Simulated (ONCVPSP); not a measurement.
**Fluorine: generating and testing an ONCV potential**

Aim: build the potential from the settings below, then test how well it stands in for the atom: other configurations, scattering, ghost states and the plane-wave cutoff that it needs.

Program: ONCVPSP 4.0.1.1 (patched build). Reference atom: LDA (Perdew-Wang 92), scalar-relativistic, spherical and spin-unpolarised. All values are calculated.

### Step 1. The atom and the settings

Typed settings, in words:

```json
{"element": "fluorine (F, Z = 9)", "type": "optimised norm-conserving Vanderbilt (ONCV)", "frozen core": "[He]", "valence charge": "7", "reference configuration": "2s2 2p5", "partial waves": "2s: rc 0.75 bohr, ncon 5, nbas 9, qcut 6.9 1/bohr, 3 projectors, debl 3 Ha; 2p: rc 1.70 bohr, ncon 4, nbas 9, qcut 6.6 1/bohr, 1 projector; d scattering state at 0.2 Ha: rc 1.80 bohr, ncon 5, nbas 8, qcut 4.5 1/bohr, 1 projector", "local potential": "polynomial inside 0.75 bohr (lpopt 5, dvloc0 0 Ha)", "core correction": "Teter function, fcfact 1.75, rcfact 1.75"}
```

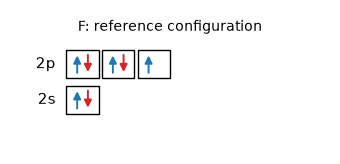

The outer shells as boxes. The arrows follow Hund's rule for the drawing; the calculation itself is spin-unpolarised.

The nodes and maxima of the atom's own shells, from an earlier all-electron run, set the scale for the radii.

All-electron outer shells of the reference configuration (LDA (PZ), scalar-relativistic, ld1.x):

```csv
shell,level (eV),outermost node (bohr),outermost maximum (bohr)
1s,-658.96,–,0.12
2s,-29.65,0.24,0.77
2p,-11.29,–,0.71
```

### Step 2. Generation

F.dat

```
# ATOM AND REFERENCE CONFIGURATION
# atsym  z   nc   nv     iexc    psfile
  F 9.00    1    2  -001012      upf
#
#   n    l    f
    1    0    2.00
    2    0    2.00
    2    1    5.00
#
# PSEUDOPOTENTIAL AND OPTIMIZATION
# lmax
    2
#
#   l,   rc,      ep,       ncon, nbas, qcut
    0    0.75    0.00    5    9    6.90
    1    1.70    0.00    4    9    6.60
    2    1.80    0.20    5    8    4.50
#
# LOCAL POTENTIAL
# lloc, lpopt,  rc(5),   dvloc0
    4    5    0.75    0.00
#
# VANDERBILT-KLEINMAN-BYLANDER PROJECTORs
# l, nproj, debl
    0    3    3.00
    1    1    1.10
    2    1    2.80
#
# MODEL CORE CHARGE
# icmod, fcfact, rcfact
    3    1.75    1.75
#
# LOG DERIVATIVE ANALYSIS
# epsh1, epsh2, depsh
   -3.00    5.00    0.02
#
# OUTPUT GRID
# rlmax, drl
    6.00    0.01
#
# TEST CONFIGURATIONS
# ncnf
    4
# nvcnf
#   n    l    f
    2
    2    0    2.00
    2    1    4.00
#
    2
    2    0    2.00
    2    1    3.00
#
    2
    2    0    2.00
    2    1    2.00
#
    2
    2    0    2.00
    2    1    1.00
#
```

Run with:

```
$ oncvpsp.x < F.dat > F.out
```

Output in F.out (without the consistency checks and plot data):

```text
ONCVPSP  (Optimized Norm-Conservinng Vanderbilt PSeudopotential)
scalar-relativistic version 4.0.1.1, modified

#   n    l    f        energy (Ha)
    1    0    2.00    -2.4215805E+01
    2    0    2.00    -1.0895829E+00
    2    1    5.00    -4.1509348E-01

Reference configufation results
  iterations    19
  all-electron total energy (Ha)   -9.91888721D+01

Begin loop to  construct optimized pseudo wave functions
and semi-local pseudopoentials for all angular momenta

   Wellstate for l =  0  n =  3
     eigenvalue =   1.9104
     asymptotic potential =   2.4104
     half-point radius =  1.7750

   Wellstate for l =  0  n =  4
     eigenvalue =   4.9104
     asymptotic potential =   5.4104
     half-point radius =  2.0110

Calculating optimized projector #   1

 for l=   0

    Fraction of norm inside rc  0.321277
    Optimizing pswf for qcut=   6.90 a_B^-1,  ecut=  23.82 Ha
    Residual kinetic energy error=  3.43D-02 Ha

    Energy error per electron        Cutoff
         Ha          eV             Ha
         0.01000     0.27211       59.75
         0.00100     0.02721      320.68
         0.00010     0.00272      394.37
         0.00001     0.00027      437.57

Calculating optimized projector #   2

 for l=   0

    Fraction of norm inside rc  0.096870
    Optimizing pswf for qcut=   6.90 a_B^-1,  ecut=  23.82 Ha
    Residual kinetic energy error=  1.94D-02 Ha

    Energy error per electron        Cutoff
         Ha          eV             Ha
         0.01000     0.27211       29.67
         0.00100     0.02721      154.82
         0.00010     0.00272      474.23
         0.00001     0.00027      545.74

Calculating optimized projector #   3

 for l=   0

    Fraction of norm inside rc  0.054658
    Optimizing pswf for qcut=   6.90 a_B^-1,  ecut=  23.82 Ha
    Residual kinetic energy error=  2.28D-02 Ha

    Energy error per electron        Cutoff
         Ha          eV             Ha
         0.01000     0.27211       30.50
         0.00100     0.02721       90.02
         0.00010     0.00272      396.63
         0.00001     0.00027      649.33

Calculating optimized projector #   1

 for l=   1

    Fraction of norm inside rc  0.847784
    Optimizing pswf for qcut=   6.60 a_B^-1,  ecut=  21.77 Ha
    Residual kinetic energy error=  2.57D-04 Ha

    Energy error per electron        Cutoff
         Ha          eV             Ha
         0.01000     0.27211       16.03
         0.00100     0.02721       19.56
         0.00010     0.00272       40.56
         0.00001     0.00027       93.85

   Wellstate for l =  2  n =  3
     eigenvalue =   0.2000
     asymptotic potential =   0.7000
     half-point radius = 10.9604

Calculating optimized projector #   1

 for l=   2

    Fraction of norm inside rc  0.003741
    Optimizing pswf for qcut=   4.51 a_B^-1,  ecut=  10.16 Ha
    Residual kinetic energy error=  1.33D-05 Ha

    Energy error per electron        Cutoff
         Ha          eV             Ha
         0.01000     0.27211        0.48
         0.00100     0.02721        1.54
         0.00010     0.00272        5.38
         0.00001     0.00027       10.89

Construct Vanderbilt / Kleinmman-Bylander projectors

B matrix Hermiticity error, ll=   0
   1   2    2.5521E-04
   1   3   -4.6577E-04
   2   3    1.5544E-04

  Orthonormal projector coefficients -4.4855E+02  2.8725E+01  9.9531E+00

Model core correction analysis
  based on d2Exc/dn_idn_j

d2excae - all-electron derivatives

   -5.259464D-02   -4.621382D-02
   -4.621484D-02   -4.506321D-02

d2excps - pseudofunction derivatives with no core correction

   -5.446368D-02   -4.818765D-02
   -4.818863D-02   -4.508579D-02

rms 2nd derivative error    1.679710E-03

rmatch, rhocmatch    0.3584   11.3279

Teter function model core charge with specified parameters

d2excps - pseudofunction derivatives with core correction

   -5.164545D-02   -4.667825D-02
   -4.667877D-02   -4.415991D-02

rms 2nd derivative error    7.327778E-04

Pseudoatom total energy  -23.151105

Diagnostic tests using Vanderbilt-Kleinman-Bylander pseudopotentials
  1 or more projectors used as specified by nproj input data

   l    rcore       rmatch      e in        delta e   norm test  slope test

   0   0.7525286   0.7753770  -1.0895829  -0.0000280   1.0000611   1.0007625
   0   0.7525286   0.7753770   1.9104171   0.0000371   1.0002859   1.0002859
   0   0.7525286   0.7753770   4.9104171   0.0000431   1.0004237   1.0004237

   1   1.7078368   1.7596904  -0.4150935  -0.0000018   0.9999974   1.0000022

   2   1.8023046   1.8570265   0.2000000   0.0000039   1.0000006   1.0000006

 Testing for bound ghosts
   n   l    E NL Schr. Eq   E Basis Diag.   E Cutoff

       0                      -29.192657    786.89  WARNING - GHOST(-)
   1   0       -1.089611       -1.012858    786.89

   2   1       -0.415095       -0.414527    103.79

 Testing for highly-localized positive-energy ghosts
       l    <radius>/rc     E Basis Diag.   E Cutoff

       2        0.866192        4.861051     78.30  WARNING - GHOST(+)

Test configuration 0

   n   l     f        eae           eps        diff
   1   0  2.0000  -24.21580463
   2   0  2.0000   -1.08958287   -1.08961082   -2.80D-05
   2   1  5.0000   -0.41509348   -0.41509524   -1.76D-06

    Total energies and differences
      AE_ref= -9.91888721D+01  AE_tst= -9.91888721D+01  dif=  0.00D+00
      PS_ref= -2.31511053D+01  PS_tst= -2.31511053D+01  dif= -1.07D-14
      PSP excitation error=  1.07D-14

Test configuration 1

   n   l     f        eae           eps        diff
   1   0  2.0000  -24.97733168
   2   0  2.0000   -1.73003278   -1.73176911   -1.74D-03
   2   1  4.0000   -1.04586209   -1.03577600    1.01D-02

    Total energies and differences
      AE_ref= -9.91888721D+01  AE_tst= -9.84701333D+01  dif=  7.19D-01
      PS_ref= -2.31511053D+01  PS_tst= -2.24358614D+01  dif=  7.15D-01
      PSP excitation error=  3.49D-03

Test configuration 2

   n   l     f        eae           eps        diff
   1   0  2.0000  -25.93603064
   2   0  2.0000   -2.48476370   -2.47565330    9.11D-03
   2   1  3.0000   -1.80514109   -1.75971959    4.54D-02

    Total energies and differences
      AE_ref= -9.91888721D+01  AE_tst= -9.70546157D+01  dif=  2.13D+00
      PS_ref= -2.31511053D+01  PS_tst= -2.10453500D+01  dif=  2.11D+00
      PSP excitation error=  2.85D-02

Test configuration 3

   n   l     f        eae           eps        diff
   1   0  2.0000  -27.07676834
   2   0  2.0000   -3.33555757   -3.29412246    4.14D-02
   2   1  2.0000   -2.67718527   -2.55852322    1.19D-01

    Total energies and differences
      AE_ref= -9.91888721D+01  AE_tst= -9.48224572D+01  dif=  4.37D+00
      PS_ref= -2.31511053D+01  PS_tst= -1.88915519D+01  dif=  4.26D+00
      PSP excitation error=  1.07D-01

Test configuration 4

   n   l     f        eae           eps        diff
   1   0  2.0000  -28.39003923
   2   0  2.0000   -4.27025863   -4.16850085    1.02D-01
   2   1  1.0000   -3.65082354   -3.41195300    2.39D-01

    Total energies and differences
      AE_ref= -9.91888721D+01  AE_tst= -9.16665516D+01  dif=  7.52D+00
      PS_ref= -2.31511053D+01  PS_tst= -1.59101177D+01  dif=  7.24D+00
      PSP excitation error=  2.81D-01
```

Wall time 4.6 s (1 thread of Neoverse-N1, shared host).

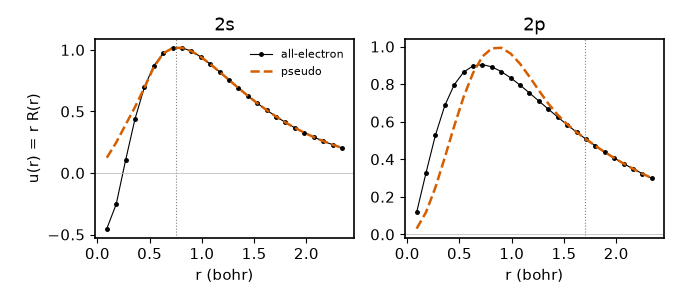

All-electron and pseudo partial waves (2s, 2p), with the matching radii dotted. The curves join 26 sampled radii.

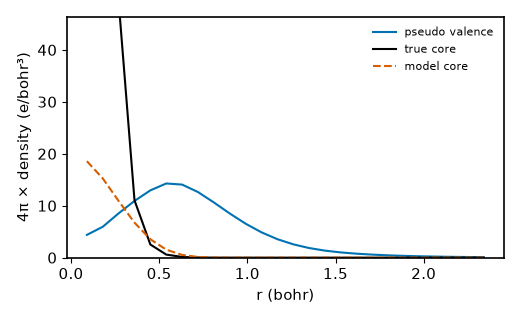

Valence density, true core and model core. The true core is left out near the nucleus, where the program caps it.

### Step 3. The configuration tests of the same run

The tests as a table, with energies relative to 2s2 2p5.

| valence configuration | charge | ΔE all-electron (eV) | error AE − PS (meV) |
| --- | --- | --- | --- |
| 2s2 2p4 | +1 | 19.558 | +95 |
| 2s2 2p3 | +2 | 58.076 | +776 |
| 2s2 2p2 | +3 | 118.820 | +2912 |
| 2s2 2p1 | +4 | 204.684 | +7646 |

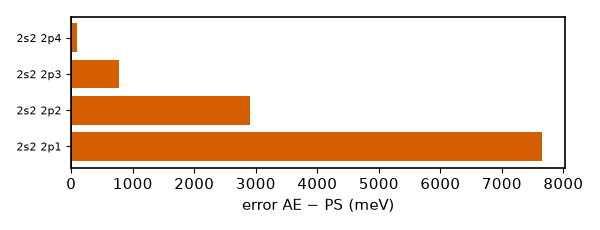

Error of the potential in each test configuration.

### Step 4. Does it scatter like the atom?

Taken from the files of the generation run. The phase is arctan(r·R′/R) of the radial function R, unwrapped, with energies in Ha. A pole is an energy at which the radial function vanishes at the test radius. The pseudo phase is shifted by a multiple of π to meet the all-electron one at the reference energy. Levels narrower than the energy grid can be missing from the poles. The last column is the largest difference on the grid between −0.5 and +0.5 Ha.

| channel | radius (bohr) | reference (Ha) | poles AE | poles PS | window around the reference with phases within 0.05 rad (Ha) | largest difference near zero (rad) |
| --- | --- | --- | --- | --- | --- | --- |
| s | 0.76 | -1.09 | none | none | the whole range | 0.000 |
| p | 1.73 | -0.42 | -0.05 | -0.04 | below 0.6 | 0.023 |
| d | 1.82 | 0.20 | 3.31 | 3.34 | below 4.3 | 0.000 |

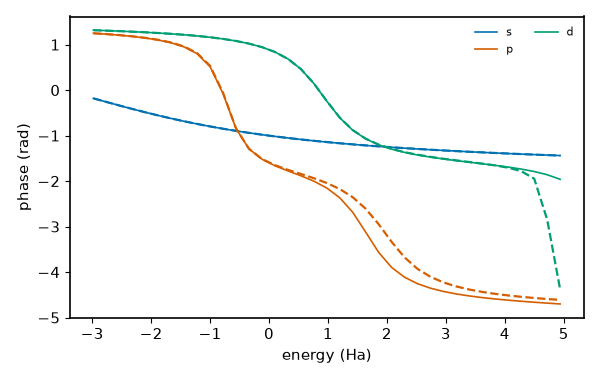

Phases by channel: all-electron solid, pseudo dashed.

### Step 5. Plane-wave cutoff and ghosts

From the same output: the cutoffs (Ha) at which the residual kinetic energy of the hardest occupied pseudo-wave falls to 1 and 0.1 mHa per electron are 321 Ha and 394 Ha.

The program's own ghost test: GHOST(-) flagged for s at -794.4 eV; GHOST(+) flagged for d at 132.3 eV.

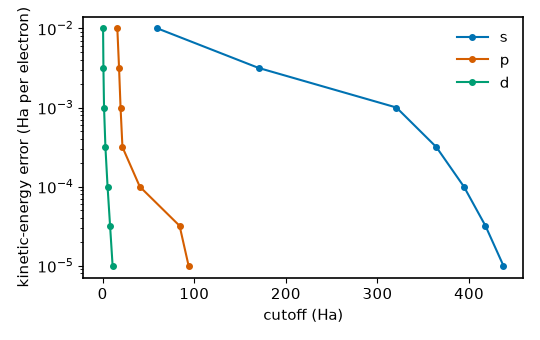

Convergence profile of the first projector's wave in each channel.

### Step 6. What came out

| quantity | value |
| --- | --- |
| cutoffs for 1 and 0.1 mHa per electron, occupied waves | 321 Ha and 394 Ha |
| bound ghosts | s at -794.37 eV |
| GHOST(+) flags | d at 132 eV |
| largest test error (AE − PS) | +7646 meV, for 2s2 2p1 |
| largest phase difference near zero energy, channels read | 0.023 rad |
| rms error of d²Exc/dn², without and with the model core | 1.68 and 0.73 mHa |

**Reading.** It has a bound ghost (s), a state that the atom doesn't have, and that rules the file out. By total energies transferability is poor: the largest error is 7646 meV on 204.7 eV, for 2s2 2p1. That test lies far up in energy; among those under 40 eV, nearer to bonding, the largest error is 95 meV. It counts as very hard, with 321 Ha needed at the looser tolerance. At the looser tolerance the 2s wave is the slowest; 2p needs 20 Ha. Near zero energy the phases of the channels with partial waves agree within 0.023 rad. The program also flags highly localised states, GHOST(+) (d). All of this concerns the isolated atom, not yet a solid.
